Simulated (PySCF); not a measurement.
**C5H7NO: runs on many settings**

Which settings matter for C5H7NO (`C[C@@H]1CO[C@@H]1C#N`)?

Programs: PySCF 2.14.0, with density-fitted response routines of our own. Each step states its level of theory. These are calculated values for one molecule, in the gas phase or a continuum, unless marked as measured. Atoms count from 0, in the outputs and in this text.

### 1 The molecule as given

14 atoms, charge 0, multiplicity 1; geometry from: GFN2-xTB.

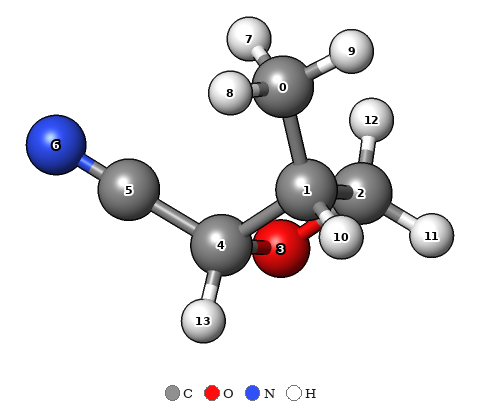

As it starts; carbon grey, oxygen red, nitrogen blue, hydrogen white, atoms numbered.

### 2 NMR shieldings: X3LYP/pcSseg-1

The job: settings as JSON, then the geometry in Å.

```
{"job": {"kind": "nmr", "xc": "X3LYP", "basis": "pcSseg-1", "pop": false}, "charge": 0, "multiplicity": 1}
C     -0.829330     1.212205    -0.359911
C     -0.163387    -0.117816    -0.651049
C     -0.699819    -1.342688     0.103633
O      0.575854    -1.591193     0.698643
C      1.158406    -0.430018     0.094626
C      1.584233     0.559791     1.059526
N      1.909118     1.343546     1.825359
H     -0.930748     1.369165     0.711789
H     -0.240157     2.029348    -0.771127
H     -1.818513     1.234118    -0.812437
H     -0.076363    -0.274766    -1.727273
H     -1.026552    -2.185622    -0.509947
H     -1.458586    -1.117503     0.858618
H      2.015163    -0.689041    -0.542616
```

With the program's defaults for keys left out, this is: GIAO X3LYP/pcSseg-1 NMR shielding, non-relativistic, gas phase.

The run is started by

```bash
> OMP_NUM_THREADS=1 python probes_run.py task.json out
```

The driver reads the jobs from task.json and runs them one after another.

The log of the run:

```text
coarse grid: 11920 points
cycle   1  E = -324.3038833743  dE =  1.019e+00  |g| = 7.406e-01  |ddm| = 3.405e+00
cycle   2  E = -324.0334696487  dE =  2.704e-01  |g| = 1.384e+00  |ddm| = 1.884e+00
cycle   3  E = -324.4041904872  dE = -3.707e-01  |g| = 2.186e-01  |ddm| = 1.305e+00
cycle   4  E = -324.4127235613  dE = -8.533e-03  |g| = 9.940e-02  |ddm| = 2.008e-01
cycle   5  E = -324.4146033094  dE = -1.880e-03  |g| = 2.512e-02  |ddm| = 8.169e-02
cycle   6  E = -324.4147331647  dE = -1.299e-04  |g| = 5.350e-03  |ddm| = 2.301e-02
cycle   7  E = -324.4147393743  dE = -6.210e-06  |g| = 1.150e-03  |ddm| = 5.087e-03
final grid: 115848 points
cycle   8  E = -324.4818231660  dE = -3.142e-05  |g| = 7.356e-03  |ddm| = 2.470e-02
cycle   9  E = -324.4818114454  dE =  1.172e-05  |g| = 1.079e-02  |ddm| = 1.257e-02
cycle  10  E = -324.4818344062  dE = -2.296e-05  |g| = 1.223e-03  |ddm| = 8.058e-03
cycle  11  E = -324.4818346938  dE = -2.875e-07  |g| = 1.672e-04  |ddm| = 1.147e-03
cycle  12  E = -324.4818346991  dE = -5.329e-09  |g| = 5.838e-05  |ddm| = 1.937e-04
cycle  13  E = -324.4818346998  dE = -6.750e-10  |g| = 2.540e-05  |ddm| = 6.010e-05
converged SCF energy = -324.4818346998

GIAO shielding tensors (ppm)
atom      isotropic    diamagn.    paramagn.     s11        s22        s33       span
  0 C      162.588     245.757     -83.168    152.447    157.798    177.519     25.072
  1 C      145.684     247.299    -101.615    126.301    143.695    167.056     40.755
  2 C      100.384     246.970    -146.586     74.281     79.205    147.665     73.384
  3 O      303.969     397.041     -93.072    232.329    313.508    366.071    133.741
  4 C      108.082     249.087    -141.005     84.508     90.855    148.883     64.375
  5 C       61.920     261.515    -199.595    -54.473    -53.157    293.388    347.861
  6 N      -54.712     341.154    -395.866   -216.886   -202.799    255.549    472.435
  7 H       29.949      31.146      -1.197     26.363     29.196     34.287      7.924
  8 H       30.453      29.857       0.596     27.092     27.563     36.703      9.611
  9 H       30.584      29.090       1.494     26.471     28.222     37.059     10.588
 10 H       28.599      31.239      -2.641     24.606     28.628     32.562      7.956
 11 H       26.879      29.515      -2.635     24.243     25.553     30.842      6.599
 12 H       27.282      30.460      -3.177     24.131     26.525     31.191      7.061
 13 H       26.563      28.679      -2.116     23.116     26.751     29.821      6.704
```

Run time: 12 s. Hardware: 1 thread of Arm Neoverse V2, shared host; peak memory 0.72 GiB.

Shifts follow as δ = σ(reference) − σ, with reference shieldings (ppm) from runs at the same level and on the same kind of geometry: ¹H TMS 31.81, ¹³C TMS 182.2, ¹⁵N NH3 266.7, ¹⁷O H2O 336.7. The references are single molecules in the gas phase, so shifts against H2O, NH3, PH3, H3PO4 or CFCl3 are not on the usual liquid scales and can be off by tens of ppm. Atoms listed in one row are averaged.

| atoms | environment | σ (ppm) | δ (ppm) |
| --- | --- | --- | --- |
| C5 | nitrile carbon | 61.9 | 120.2 |
| C2 | sp3 CH2 bonded to O | 100.4 | 81.8 |
| C4 | sp3 CH bonded to O, α to a nitrile | 108.1 | 74.1 |
| C1 | sp3 CH in a ring | 145.7 | 36.5 |
| C0 | methyl carbon | 162.6 | 19.6 |
| H13 | hydrogen on an sp3 CH bonded to O, α to a nitrile | 26.56 | 5.25 |
| H11 | hydrogen on an sp3 CH2 bonded to O | 26.88 | 4.93 |
| H12 | hydrogen on an sp3 CH2 bonded to O | 27.28 | 4.53 |
| H10 | hydrogen on an sp3 CH in a ring | 28.60 | 3.21 |
| H7, H8, H9 | hydrogen on a methyl carbon | 30.33 | 1.48 |
| O3 | ether oxygen | 304.0 | 32.7 |
| N6 | nitrile nitrogen | -54.7 | 321.4 |

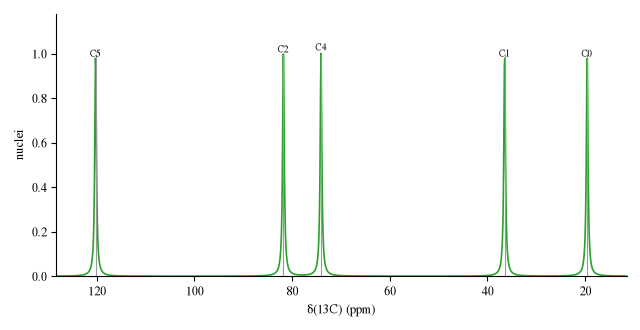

¹³C lines at the computed shifts, without couplings. Lines are broadened to a width of 0.40 ppm (Lorentzian).

Ring of atoms C1, C2, O3, C4: NICS(0) 0.0, NICS(1) 1.3, NICS(1)zz 4.4 ppm (means of both faces).

### 3 Indirect couplings: LC-wPBE/6-311G**

Settings changed since step 2:

```diff
@@ -1,2 +1,2 @@
-{"job": {"kind": "nmr", "xc": "X3LYP", "basis": "pcSseg-1", "pop": false}, "charge": 0, "multiplicity": 1}
+{"job": {"kind": "j", "xc": "LC-wPBE", "basis": "6-311G**"}, "charge": 0, "multiplicity": 1}
 C     -0.829330     1.212205    -0.359911
```

With the program's defaults for keys left out, this is: LC-wPBE/6-311G** indirect spin-spin coupling, non-relativistic, gas phase.

The log of the run:

```text
coarse grid: 11920 points
cycle   1  E = -324.3857434039  dE =  1.431e+00  |g| = 8.423e-01  |ddm| = 3.077e+00
cycle   2  E = -324.3139186163  dE =  7.182e-02  |g| = 1.111e+00  |ddm| = 1.449e+00
cycle   3  E = -324.5351675931  dE = -2.212e-01  |g| = 8.808e-02  |ddm| = 7.711e-01
cycle   4  E = -324.5360937194  dE = -9.261e-04  |g| = 6.716e-02  |ddm| = 9.402e-02
cycle   5  E = -324.5369219381  dE = -8.282e-04  |g| = 1.140e-02  |ddm| = 5.191e-02
cycle   6  E = -324.5369511047  dE = -2.917e-05  |g| = 3.604e-03  |ddm| = 1.431e-02
cycle   7  E = -324.5369536409  dE = -2.536e-06  |g| = 6.194e-04  |ddm| = 4.609e-03
final grid: 115848 points
cycle   8  E = -324.5287581530  dE = -7.057e-05  |g| = 6.991e-03  |ddm| = 3.136e-02
cycle   9  E = -324.5287586634  dE = -5.104e-07  |g| = 6.755e-03  |ddm| = 8.005e-03
cycle  10  E = -324.5287660023  dE = -7.339e-06  |g| = 8.148e-04  |ddm| = 4.365e-03
cycle  11  E = -324.5287661408  dE = -1.386e-07  |g| = 2.610e-04  |ddm| = 7.345e-04
cycle  12  E = -324.5287661574  dE = -1.655e-08  |g| = 9.732e-05  |ddm| = 2.841e-04
cycle  13  E = -324.5287661591  dE = -1.760e-09  |g| = 4.597e-05  |ddm| = 1.268e-04
cycle  14  E = -324.5287661596  dE = -5.053e-10  |g| = 7.776e-06  |ddm| = 4.990e-05
converged SCF energy = -324.5287661596

Indirect spin-spin couplings (Hz)
  i      j    bonds     total        FC       PSO       DSO        SD
  0 C    1 C    1     28.252    28.459    -0.437     0.230         -
  0 C    2 C    2     -0.844    -0.741    -0.116     0.013         -
  0 C    3 O    3      0.478     0.448    -0.007     0.037         -
  0 C    4 C    2     -1.552    -1.472    -0.105     0.025         -
  0 C    5 C    3      3.411     3.412    -0.068     0.067         -
  0 C    7 H    1    109.757   108.008     0.973     0.777         -
  0 C    8 H    1    107.174   105.353     1.101     0.720         -
  0 C    9 H    1    106.395   104.534     1.163     0.699         -
  0 C   10 H    2     -2.265    -2.202     0.086    -0.149         -
  0 C   11 H    3      3.120     3.199     0.247    -0.326         -
  0 C   12 H    3      5.414     5.370    -0.091     0.134         -
  0 C   13 H    3      2.506     2.581     0.250    -0.324         -
  1 C    2 C    1     22.488    21.373     0.849     0.266         -
  1 C    3 O    2     -5.879    -5.743    -0.123    -0.013         -
  1 C    4 C    1     21.050    19.841     0.907     0.302         -
  1 C    5 C    2     -1.950    -1.865    -0.144     0.059         -
  1 C    6 N    3     -0.001     0.107    -0.105     0.027    -0.030
  1 C    7 H    2     -5.064    -5.053     0.013    -0.024         -
  1 C    8 H    2     -4.851    -4.849     0.036    -0.037         -
  1 C    9 H    2     -3.834    -3.846     0.053    -0.042         -
  1 C   10 H    1    119.490   117.993     0.376     1.121         -
  1 C   11 H    2     -2.703    -2.801     0.225    -0.127         -
  1 C   12 H    2     -2.802    -2.962     0.248    -0.088         -
  1 C   13 H    2     -3.726    -3.856     0.197    -0.068         -
  2 C    3 O    1     15.798    19.563    -3.639    -0.126         -
  2 C    4 C    2     -7.742    -7.287    -0.512     0.056         -
  2 C    5 C    3      1.072     1.034     0.067    -0.028         -
  2 C    7 H    3      2.864     2.888    -0.141     0.117         -
  2 C    8 H    3     11.345    11.436     0.303    -0.395         -
  2 C    9 H    3      2.797     2.812    -0.023     0.009         -
  2 C   10 H    2     -3.204    -3.276     0.161    -0.088         -
  2 C   11 H    1    127.117   126.285    -0.160     0.992         -
  2 C   12 H    1    127.374   126.565    -0.228     1.037         -
  2 C   13 H    3      2.622     2.844     0.217    -0.440         -
  3 O    4 C    1     16.613    19.794    -3.033    -0.147         -
  3 O    5 C    2     -3.479    -4.013     0.559    -0.025         -
  3 O    6 N    3     -0.212    -0.036    -0.170    -0.017     0.011
  3 O    7 H    4     -0.151    -0.100    -0.094     0.043         -
  3 O   10 H    3      0.137     0.221    -0.290     0.206         -
  3 O   11 H    2     -6.419    -5.692    -0.836     0.109         -
  3 O   12 H    2     -5.485    -4.790    -0.794     0.099         -
  3 O   13 H    2     -6.207    -5.505    -0.787     0.084         -
  4 C    5 C    1     68.669    69.838    -1.500     0.330         -
  4 C    6 N    2      1.019     0.789     0.220     0.054    -0.044
  4 C    7 H    3      2.408     2.421    -0.122     0.109         -
  4 C    8 H    3      3.289     3.279    -0.042     0.051         -
  4 C    9 H    3     11.433    11.498     0.300    -0.364         -
  4 C   10 H    2     -2.925    -3.046     0.092     0.029         -
  4 C   11 H    3      3.677     3.901     0.182    -0.406         -
  4 C   12 H    3      1.195     1.434     0.106    -0.345         -
  4 C   13 H    1    135.014   134.038    -0.254     1.230         -
  5 C    6 N    1    -18.410   -11.582    -0.400    -0.017    -6.411
  5 C    8 H    4     -0.186    -0.246    -0.173     0.233         -
  5 C    9 H    4     -0.230    -0.211     0.232    -0.251         -
  5 C   10 H    3      4.521     4.517     0.262    -0.259         -
  5 C   11 H    4      0.692     0.718     0.367    -0.393         -
  5 C   12 H    4     -0.601    -0.618     0.054    -0.037         -
  5 C   13 H    2     -3.543    -3.527    -0.095     0.079         -
  6 N   10 H    4     -0.179    -0.185    -0.198     0.158     0.046
  6 N   13 H    3     -0.289     0.007    -0.488     0.192     0.001
  7 H    8 H    2    -13.077   -12.922     2.116    -2.272         -
  7 H    9 H    2    -13.092   -12.910     2.230    -2.412         -
  7 H   10 H    3     11.419    11.841     2.282    -2.704         -
  7 H   11 H    4     -0.406    -0.154     1.216    -1.469         -
  7 H   13 H    4     -0.559    -0.283     1.345    -1.621         -
  8 H    9 H    2    -13.940   -13.742     2.350    -2.548         -
  8 H   10 H    3      3.067     3.140     0.257    -0.330         -
  8 H   12 H    4     -0.456    -0.238     1.277    -1.494         -
  8 H   13 H    4     -0.435    -0.325     0.430    -0.541         -
  9 H   10 H    3      3.474     3.544     0.238    -0.308         -
  9 H   11 H    4     -0.370    -0.254     0.434    -0.550         -
  9 H   12 H    4     -0.303    -0.347    -0.345     0.390         -
  9 H   13 H    4     -0.314    -0.069     1.408    -1.653         -
 10 H   11 H    3      7.041     6.980    -0.179     0.240         -
 10 H   12 H    3      5.220     5.600     1.941    -2.321         -
 10 H   13 H    3      7.570     7.450    -0.360     0.481         -
 11 H   12 H    2     -7.471    -7.245     1.967    -2.193         -
 11 H   13 H    4     -0.788    -0.532     0.972    -1.228         -
 12 H   13 H    4     -0.502    -0.032     2.095    -2.566         -
```

It took 30 s on 1 thread of Arm Neoverse V2, shared host; peak memory 0.79 GiB.

The basis is not made for couplings: without tight functions at the nuclei these values are rough.

Couplings of 1 Hz or more, nine at most for each number of bonds, with means over like pairs (isotopes 13C, 1H, 15N, 17O):

| pair | bonds | J (Hz) | Fermi contact (Hz) | dihedral (°) |
| --- | --- | --- | --- | --- |
| C4–H13 | 1 | 135.0 | 134.0 | – |
| C2–H12 | 1 | 127.4 | 126.6 | – |
| C2–H11 | 1 | 127.1 | 126.3 | – |
| C1–H10 | 1 | 119.5 | 118.0 | – |
| C0–H7 | 1 | 107.8 | 106.0 | – |
| C4–C5 | 1 | 68.7 | 69.8 | – |
| C0–C1 | 1 | 28.3 | 28.5 | – |
| C1–C2 | 1 | 22.5 | 21.4 | – |
| C1–C4 | 1 | 21.1 | 19.8 | – |
| H7–H8 | 2 | -13.4 | -13.2 | – |
| C2–C4 | 2 | -7.7 | -7.3 | – |
| H11–H12 | 2 | -7.5 | -7.2 | – |
| O3–H11 | 2 | -6.4 | -5.7 | – |
| O3–H13 | 2 | -6.2 | -5.5 | – |
| C1–O3 | 2 | -5.9 | -5.7 | – |
| O3–H12 | 2 | -5.5 | -4.8 | – |
| C1–H7 | 2 | -4.6 | -4.6 | – |
| C1–H13 | 2 | -3.7 | -3.9 | – |
| H10–H13 | 3 | 7.6 | 7.5 | 4 |
| H10–H11 | 3 | 7.0 | 7.0 | -6 |
| H7–H10 | 3 | 6.0 | 6.2 | – |
| C4–H7 | 3 | 5.7 | 5.7 | – |
| C2–H7 | 3 | 5.7 | 5.7 | – |
| C0–H12 | 3 | 5.4 | 5.4 | -6 |
| H10–H12 | 3 | 5.2 | 5.6 | -136 |
| C5–H10 | 3 | 4.5 | 4.5 | 133 |
| C4–H11 | 3 | 3.7 | 3.9 | – |

The spin-dipole term was solved for some atoms only; pairs without it lack that part.

The response was solved for the nuclei of C, H, N alone, so couplings that need other nuclei can be missing.

Quadrupole couplings from the field gradients of the same density:

| atom | isotope | eQq/h (MHz) | η |
| --- | --- | --- | --- |
| O3 | 17O | 12.3 | 0.86 |
| N6 | 14N | -4.750 | 0.14 |

Shifts (X3LYP/pcSseg-1, unscaled) and these couplings together give the proton spectrum at 500 MHz below.

¹H NMR δ 5.25 (d, J = 7.6 Hz, 1H), 4.93 (t, J = 7.3 Hz, 1H), 4.53 (dd, J = 7.5, 5.2 Hz, 1H), 3.21 (tqd, J = 7.3, 6.0, 5.2 Hz, 1H), 1.48 (d, J = 6.0 Hz, 3H).

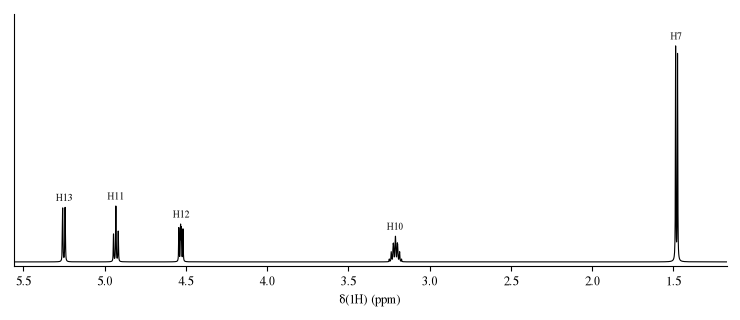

Simulated proton spectrum at 500 MHz, by exact diagonalisation of each spin system; lines 1.2 Hz wide, exchangeable protons uncoupled.

### 4 Spin-spin couplings: BHandHLYP/MINI

Settings changed since step 3:

```diff
@@ -1,2 +1,2 @@
-{"job": {"kind": "j", "xc": "LC-wPBE", "basis": "6-311G**"}, "charge": 0, "multiplicity": 1}
+{"job": {"kind": "j", "xc": "BHandHLYP", "basis": "MINI", "scf": {"conv": 1e-11}}, "charge": 0, "multiplicity": 1}
 C     -0.829330     1.212205    -0.359911
```

With the program's defaults for keys left out, this is: BHandHLYP/MINI indirect spin-spin coupling, non-relativistic, gas phase.

The log of the run:

```text
final grid: 115848 points
cycle   1  E = -321.7673565258  dE =  1.706e+00  |g| = 6.352e-01  |ddm| = 5.792e+00
cycle   2  E = -321.7141312294  dE =  5.323e-02  |g| = 8.163e-01  |ddm| = 1.866e+00
cycle   3  E = -321.8977696734  dE = -1.836e-01  |g| = 1.093e-01  |ddm| = 1.064e+00
cycle   4  E = -321.9011418462  dE = -3.372e-03  |g| = 3.331e-02  |ddm| = 1.790e-01
cycle   5  E = -321.9014850866  dE = -3.432e-04  |g| = 2.505e-03  |ddm| = 5.476e-02
cycle   6  E = -321.9014872180  dE = -2.131e-06  |g| = 9.462e-04  |ddm| = 6.400e-03
cycle   7  E = -321.9014875185  dE = -3.005e-07  |g| = 1.458e-04  |ddm| = 1.869e-03
cycle   8  E = -321.9014875267  dE = -8.248e-09  |g| = 2.715e-05  |ddm| = 3.567e-04
cycle   9  E = -321.9014875271  dE = -3.887e-10  |g| = 1.003e-05  |ddm| = 6.862e-05
cycle  10  E = -321.9014875272  dE = -7.583e-11  |g| = 2.593e-06  |ddm| = 2.880e-05
cycle  11  E = -321.9014875272  dE = -9.550e-12  |g| = 5.785e-07  |ddm| = 1.235e-05
converged SCF energy = -321.9014875272

Indirect spin-spin couplings (Hz)
  i      j    bonds     total        FC       PSO       DSO        SD
  0 C    1 C    1     24.799    25.660    -1.099     0.237         -
  0 C    2 C    2     -1.813    -1.747    -0.080     0.013         -
  0 C    3 O    3      0.889     0.819     0.039     0.031         -
  0 C    4 C    2     -2.037    -1.998    -0.064     0.024         -
  0 C    5 C    3      1.528     1.463     0.003     0.061         -
  0 C    7 H    1     77.462    76.478     0.035     0.950         -
  0 C    8 H    1     75.826    74.838     0.094     0.894         -
  0 C    9 H    1     75.828    74.844     0.111     0.872         -
  0 C   10 H    2     -3.760    -3.550    -0.104    -0.106         -
  0 C   11 H    3      1.664     1.946     0.021    -0.303         -
  0 C   12 H    3      2.230     2.127    -0.033     0.135         -
  0 C   13 H    3      1.299     1.563     0.038    -0.302         -
  1 C    2 C    1     24.596    23.924     0.399     0.273         -
  1 C    3 O    2     -6.188    -6.423     0.263    -0.028         -
  1 C    4 C    1     24.375    23.513     0.557     0.306         -
  1 C    5 C    2     -3.377    -3.328    -0.107     0.058         -
  1 C    6 N    3     -0.688    -0.669    -0.021     0.023    -0.021
  1 C    7 H    2     -4.319    -4.215    -0.122     0.017         -
  1 C    8 H    2     -4.336    -4.276    -0.067     0.006         -
  1 C    9 H    2     -3.938    -3.906    -0.032     0.000         -
  1 C   10 H    1     83.031    81.873    -0.136     1.294         -
  1 C   11 H    2     -3.164    -3.228     0.142    -0.079         -
  1 C   12 H    2     -3.303    -3.417     0.156    -0.042         -
  1 C   13 H    2     -3.619    -3.758     0.161    -0.022         -
  2 C    3 O    1     15.816    17.188    -1.218    -0.154         -
  2 C    4 C    2     -6.706    -6.373    -0.394     0.061         -
  2 C    5 C    3      1.127     1.107     0.049    -0.028         -
  2 C    6 N    4      0.176     0.066     0.072     0.030     0.008
  2 C    7 H    3      1.214     1.141    -0.047     0.121         -
  2 C    8 H    3      5.692     5.997     0.064    -0.370         -
  2 C    9 H    3      1.289     1.274     0.001     0.015         -
  2 C   10 H    2     -3.718    -3.791     0.120    -0.047         -
  2 C   11 H    1     82.135    81.276    -0.332     1.191         -
  2 C   12 H    1     82.382    81.544    -0.394     1.232         -
  2 C   13 H    3      1.768     2.284    -0.114    -0.403         -
  3 O    4 C    1     18.766    19.035    -0.094    -0.175         -
  3 O    5 C    2     -1.981    -2.414     0.463    -0.030         -
  3 O    6 N    3     -0.314     0.085    -0.402    -0.014     0.017
  3 O   10 H    3      1.081     0.793     0.123     0.165         -
  3 O   11 H    2     -4.295    -3.334    -1.013     0.053         -
  3 O   12 H    2     -3.857    -2.939    -0.960     0.042         -
  3 O   13 H    2     -4.566    -3.522    -1.072     0.028         -
  4 C    5 C    1     41.689    43.077    -1.736     0.348         -
  4 C    6 N    2      3.319     2.794     0.448     0.044     0.033
  4 C    7 H    3      1.108     1.037    -0.043     0.113         -
  4 C    8 H    3      1.559     1.496     0.007     0.056         -
  4 C    9 H    3      5.764     6.004     0.100    -0.340         -
  4 C   10 H    2     -3.228    -3.526     0.235     0.063         -
  4 C   11 H    3      2.634     3.074    -0.069    -0.372         -
  4 C   12 H    3      0.969     1.407    -0.126    -0.312         -
  4 C   13 H    1     87.008    85.598    -0.010     1.420         -
  5 C    6 N    1     -4.575     1.880    -0.594    -0.065    -5.796
  5 C    9 H    4     -0.406    -0.255     0.087    -0.238         -
  5 C   10 H    3      2.724     2.848     0.118    -0.242         -
  5 C   12 H    4     -0.588    -0.606     0.056    -0.038         -
  5 C   13 H    2     -5.282    -5.382    -0.029     0.128         -
  6 N    7 H    5      0.158     0.017     0.269    -0.061    -0.068
  6 N   10 H    4      0.263     0.033     0.041     0.144     0.045
  6 N   11 H    5      0.190    -0.032     0.057     0.149     0.016
  6 N   12 H    5      0.194     0.000     0.125     0.063     0.006
  6 N   13 H    3     -0.861    -1.083    -0.011     0.164     0.068
  7 H    8 H    2     -9.929    -8.696     0.542    -1.775         -
  7 H    9 H    2    -10.054    -8.718     0.572    -1.908         -
  7 H   10 H    3      5.502     7.483     0.497    -2.478         -
  7 H   11 H    4     -1.307    -0.227     0.273    -1.354         -
  7 H   12 H    4      0.882    -0.286    -0.371     1.539         -
  7 H   13 H    4     -1.351    -0.203     0.360    -1.509         -
  8 H    9 H    2    -10.405    -8.978     0.619    -2.046         -
  8 H   10 H    3      1.259     1.447     0.013    -0.201         -
  8 H   11 H    4     -1.000     0.221     0.356    -1.577         -
  8 H   12 H    4     -1.490    -0.416     0.309    -1.383         -
  8 H   13 H    4     -0.554    -0.188     0.113    -0.479         -
  9 H   10 H    3      1.426     1.594     0.017    -0.184         -
  9 H   11 H    4     -0.585    -0.182     0.084    -0.487         -
  9 H   13 H    4     -1.172    -0.008     0.380    -1.544         -
 10 H   11 H    3      3.662     3.439    -0.122     0.345         -
 10 H   12 H    3      2.286     3.940     0.455    -2.110         -
 10 H   13 H    3      3.849     3.407    -0.132     0.574         -
 11 H   12 H    2     -7.928    -6.710     0.424    -1.642         -
 11 H   13 H    4     -1.619    -0.680     0.189    -1.128         -
 12 H   13 H    4     -1.853     0.071     0.476    -2.400         -
```

It took 3.8 s on 1 thread of Arm Neoverse V2, shared host.

This basis has no tight s functions, so the Fermi-contact terms are rough.

In short: J(C4,H13) 87.0 Hz, J(C1,H10) 83.0 Hz, J(C2,H12) 82.4 Hz (means over like pairs).

(Part 1 of 2 ends here.)
